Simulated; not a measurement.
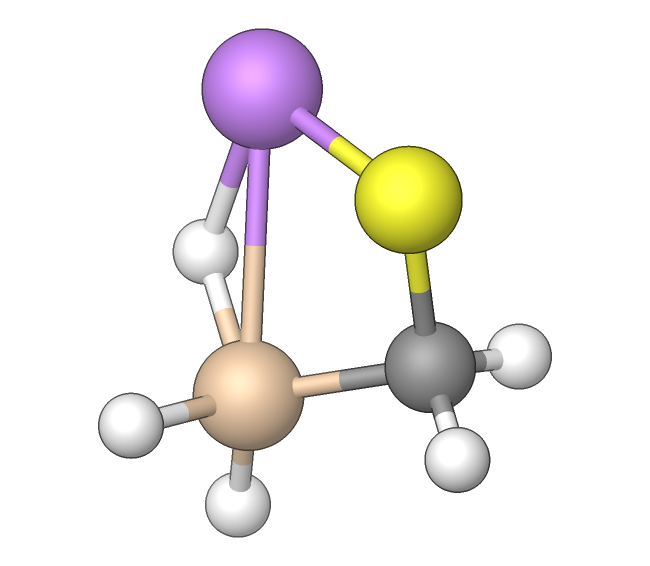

Ball-and-stick drawing of a structure. Colours: lithium purple, sulfur yellow, carbon grey, silicon light orange, hydrogen white.

Question: Count the atoms of each element.

Answer: CH₅LiSSi, 9 atoms: 1 carbon, 5 hydrogen, 1 lithium, 1 sulfur and 1 silicon.

Question: How many sets of symmetry-equivalent atoms are there?

Answer: 9: 1 Li, 1 S, 1 C, 1 Si, 1 H, 1 H, 1 H, 1 H, 1 H.

More results for the same structure follow; atom numbers are the same in all pictures, views and colours differ. The computed structure is the end point of a PBE0-D4/def2-TZVP optimisation. No frequency run is at hand to confirm it as a minimum.

## Electronic properties

No frequency run is at hand to confirm it as a minimum. Level of theory: RHF-CCSD(T), frozen core/def2-TZVPP.

Question: Estimate the T1 diagnostic.

Answer: 0.011.

## Charges

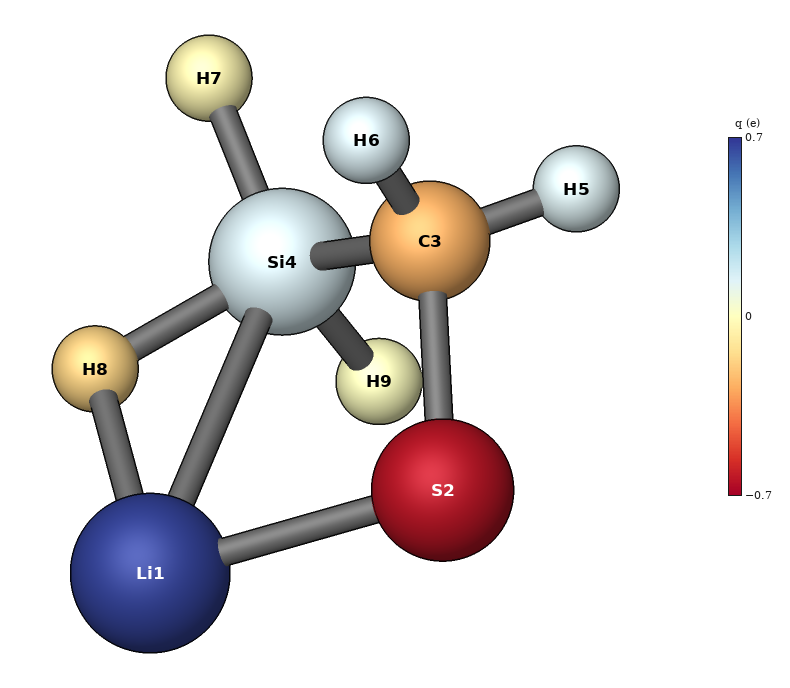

Atoms are coloured by their Mulliken charges. No frequency run is at hand to confirm it as a minimum. Method: RKS PBE0-D4/def2-TZVP.

Question: Which atom carries the highest charge (most positive or least negative)?

Answer: Li1 (0.67 e).

Question: And the lowest?

Answer: S2 (−0.63 e).

Give the Mulliken charges atom by atom.

```tsv
atom	value (e)
Li1	0.67
S2	−0.63
C3	−0.26
Si4	0.14
H5	0.14
H6	0.14
H7	−0.04
H8	−0.17
H9	0.01
```

## Dipole moment

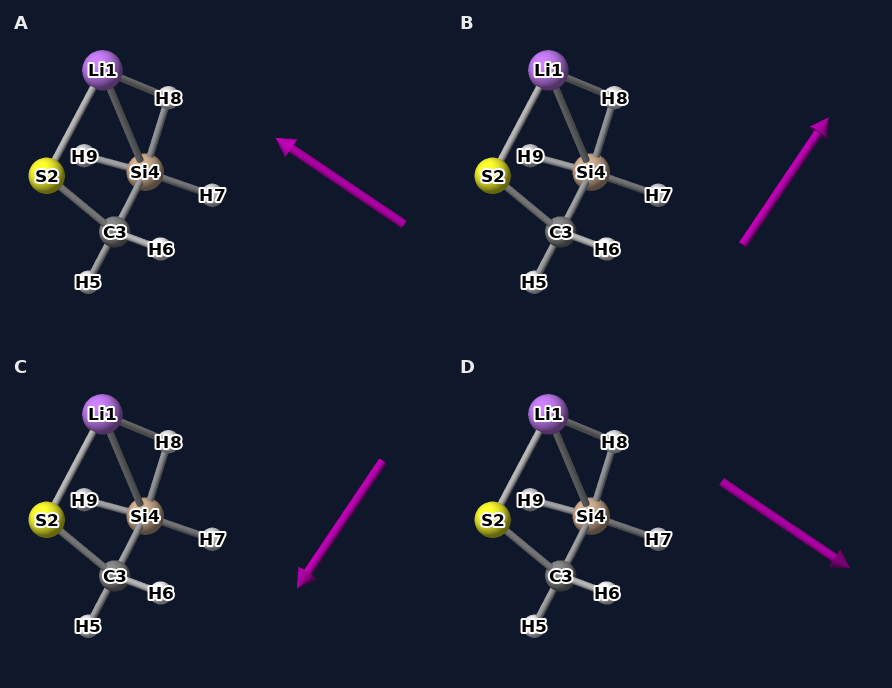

The same molecule four times, each with an arrow. No frequency run is at hand to confirm it as a minimum. Method: RKS PBE0-D4/def2-TZVP.

Question: Which arrow points along the dipole moment, from the negative to the positive end?

Answer: B. The dipole moment is 5.04 D; it points from the side of H5 to the side of H8 (the outermost atoms at the two ends).

Mulliken values depend strongly on the basis set and can even reverse the polarity of a bond.

Wall-clock times with 9 atoms in the input: PBE0-D4/def2-TZVP relaxation, 19 s; CCSD(T)/def2-TZVPP, 20 s. They ran on 2 threads of Intel Xeon 6975P-C. Launch command: `dft run in.yaml --threads 2 --pin off --events-out ev --progress --plain --max-ram 4352MiB`. Each time covers all that its run computed. The hosts were shared, so the times are rough. The program was a development build.
